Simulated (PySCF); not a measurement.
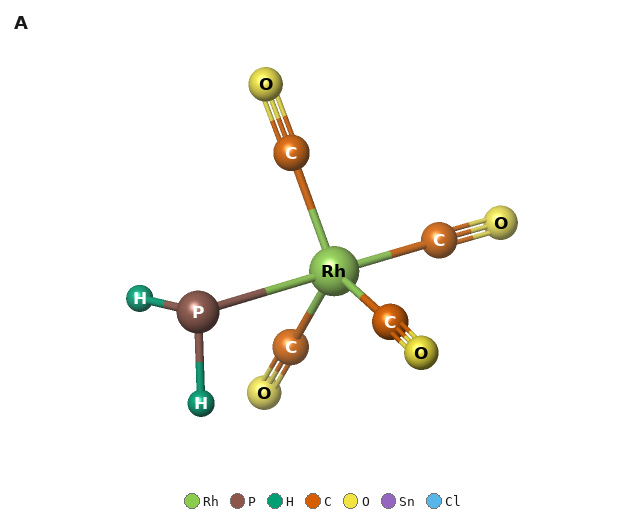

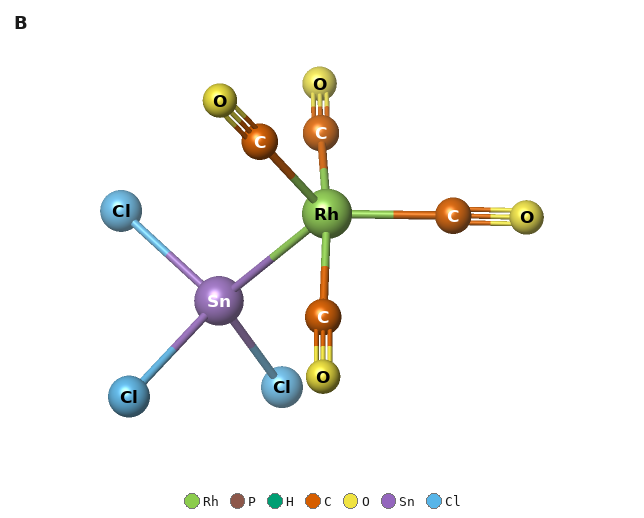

Two related species, optimised with PBE0-D3(BJ)/def2-SVP; properties computed with PySCF 2.14.0. Both: charge 0, singlet.

Identify both.

Answer. A is Rh(PH2)(CO)4, B is Rh(SnCl3)(CO)4.

Compare them. With B3LYP/def2-SVPD, core potentials on Rh: dipole moment (D), HOMO–LUMO gap (eV), HOMO energy (Kohn–Sham orbital) (eV), lowest vertical singlet excitation (eV), mean static polarisability (bohr³). With PBE0-D3(BJ)/def2-SVP: mean Rh–C length (Å).

| quantity | A | B |
| --- | --- | --- |
| dipole moment (D) | 1.00 | 6.00 |
| HOMO–LUMO gap (eV) | 5.14 | 4.25 |
| HOMO energy (Kohn–Sham orbital) (eV) | −6.89 | −7.54 |
| lowest vertical singlet excitation (eV) | 4.13 | 3.63 |
| mean static polarisability (bohr³) | 126.4 | 182.9 |
| mean Rh–C length (Å) | 1.941 | 1.941 |

Each is one conformer, and no frequency run is at hand to confirm it as a minimum.

Wall time of the runs with 12 to 13 atoms in the input: PBE0-D3(BJ)/def2-SVP geometry optimisation (2 runs), 13 to 16 min each; TDDFT B3LYP/def2-SVPD (2 runs), 13 to 22 min each. They ran on one thread of Arm Neoverse V1 or Intel Xeon at 2.5 GHz. This isn't a like-for-like benchmark. The hosts were shared with other jobs.
